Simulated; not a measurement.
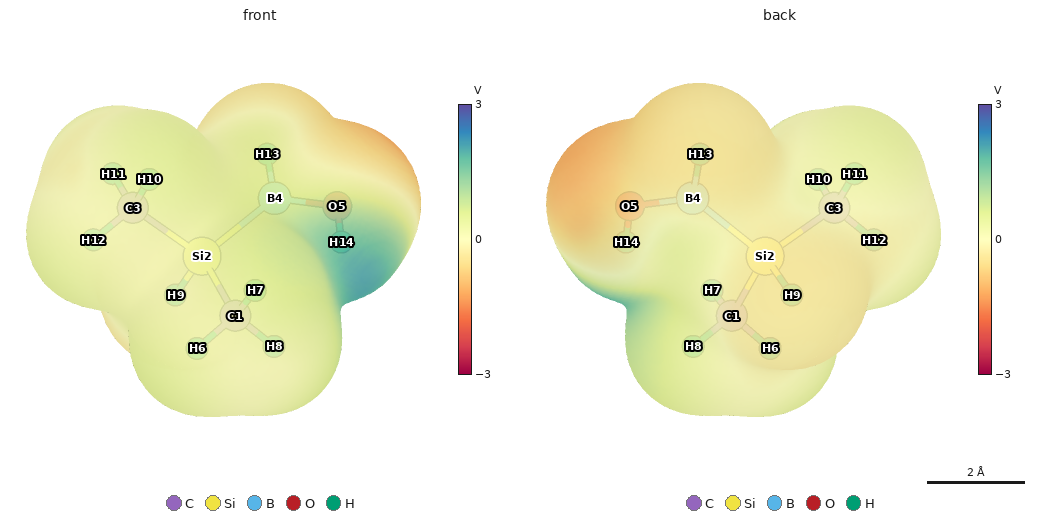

*C$_{2}$H$_{9}$BOSi (SMILES C[SiH](C)BO). The electrostatic potential painted on the density surface at 0.001 e/bohr³, seen from the front and from behind; the colour scale runs from red (negative) to blue (positive).*

The calculation used RKS PBE-D4/6-31G*.

```yaml
atoms:
  - { symbol: C, position_ang: [-1.5135, 0.0100, 0.7755] }
  - { symbol: Si, position_ang: [0.3500, 0.2188, 0.4119] }
  - { symbol: C, position_ang: [1.2145, -1.4769, 0.4202] }
  - { symbol: B, position_ang: [0.6062, 1.2035, -1.3566] }
  - { symbol: O, position_ang: [-0.4568, 1.6707, -2.0814] }
  - { symbol: H, position_ang: [-1.6726, -0.4957, 1.7433] }
  - { symbol: H, position_ang: [-2.0120, -0.6028, 0.0027] }
  - { symbol: H, position_ang: [-2.0345, 0.9828, 0.8303] }
  - { symbol: H, position_ang: [0.9461, 1.0486, 1.5258] }
  - { symbol: H, position_ang: [0.7977, -2.1406, -0.3567] }
  - { symbol: H, position_ang: [2.2945, -1.3670, 0.2249] }
  - { symbol: H, position_ang: [1.0941, -1.9789, 1.3955] }
  - { symbol: H, position_ang: [1.6812, 1.4291, -1.8671] }
  - { symbol: H, position_ang: [-1.3077, 1.4692, -1.6395] }
```

Question: Describe the electrostatic potential map.

Answer: The most negative region (about −1.1 V) lies over O5, the most positive (about +2.0 V) over H14. O5 is a likely acceptor of a hydrogen bond.

Timing: the PBE-D4/6-31G* relaxation behind this (14 atoms in its input) took 45 s on 2 threads of Arm Neoverse V1, with a peak memory of 0.15 GiB. The command was `dft run input.yaml --threads 2 --pin off --max-ram 3072MiB --backend cpu --events-out ev --progress --plain --runs-dir out`. The host was shared with other jobs. The program was a development build.
